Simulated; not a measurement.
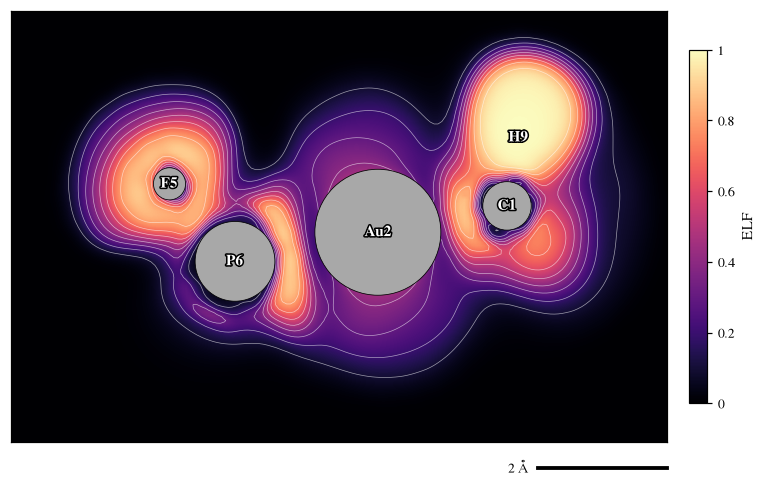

Figure. CH₃AuF₃P. ELF on the plane of atoms Au2, P6 and F5. Grey discs cover the atomic cores.

Geometry: PBE0-D4/def2-SVP; core potentials replace the inner electrons of Au.

All numbers below come from isolated molecule in a Gaussian basis; Kohn-Sham density functional theory, functional PBE0.

```xyz
9

C    -0.2201   -1.8228    1.3579
Au   -0.0756   -0.1608    0.1671
F    -1.1028    2.0076   -2.1360
F     1.2838    1.7786   -2.1693
F     0.2291    3.0908   -0.4621
P     0.0838    1.6775   -1.1492
H     0.7126   -2.4078    1.3211
H    -1.0476   -2.4681    1.0229
H    -0.4073   -1.5340    2.4043
```

Question: Interpret the plot.

Answer:
- The section cuts through C, Au, F, P and H sites.
- P–F (1.58 Å): the ELF peaks at about 0.85 in the valence shell of F, 0.7 Å from its nucleus, and is about 0.60 at the midpoint.
- C–Au (2.05 Å): the ELF peaks at about 0.85 in the valence shell of C, 0.7 Å from its nucleus, and is about 0.40 at the midpoint.
- P–Au (2.27 Å): the ELF peaks at about 0.85 in the valence shell of P, 0.8 Å from its nucleus, and is about 0.35 at the midpoint.
- C–H (1.10 Å): the ELF climbs to about 1 towards the hydrogen, as it does in any bond to H: a covalent bond by its length.
- The ELF also peaks beside F5, away from the bonds: lone-pair regions.

The run behind this (9 atoms in its input) took 8.7 s of wall time on 2 threads of Intel Xeon Platinum 8259CL (Skylake/Cascade Lake). Command: `dft run input.yaml --threads 2 --pin off --max-ram 5220MiB --events-out events.jsonl --progress --plain --runs-dir runs`. The host was shared with other jobs. The program was a development build.
